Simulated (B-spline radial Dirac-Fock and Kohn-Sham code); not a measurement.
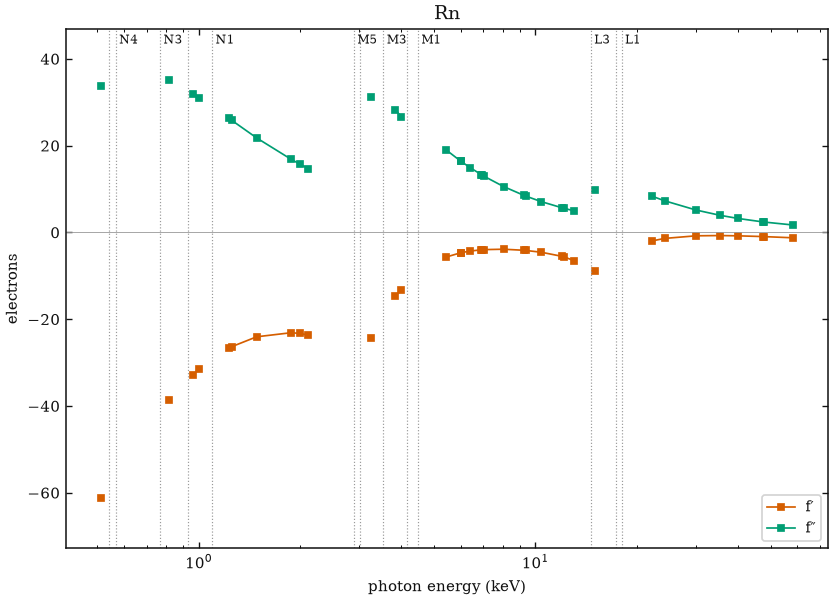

Figure. Anomalous X-ray scattering factors f′ and f″ against photon energy at the marked points (none within 2.5 % of an edge; lines break at edges), with edges marked. It refers to neutral Rn. Level of theory: a dispersion relation over the photoeffect in a Dirac–Hartree–Slater potential, tabulated edges, no fine structure; calculated with a radial B-spline solver.

Describe what the figure shows.

Edges in the range: L1 18.05 keV, L2 17.34 keV, L3 14.62 keV, M1 4.482 keV, M2 4.159 keV, M3 3.538 keV, M4 3.022 keV, M5 2.892 keV, N1 1.097 keV, N2 929.0 eV, N3 768.0 eV, N4 567.0 eV, N5 541.0 eV. f″ steps up at an edge and f′ dips there, most visibly at the strong ones. At Cu Kα (8.048 keV) f′ = −3.89 and f″ = 10.6. At Cr Kα (5.415 keV) f′ = −5.73 and f″ = 19.1. At Co Kα (6.930 keV) f′ = −4.02 and f″ = 13.2.
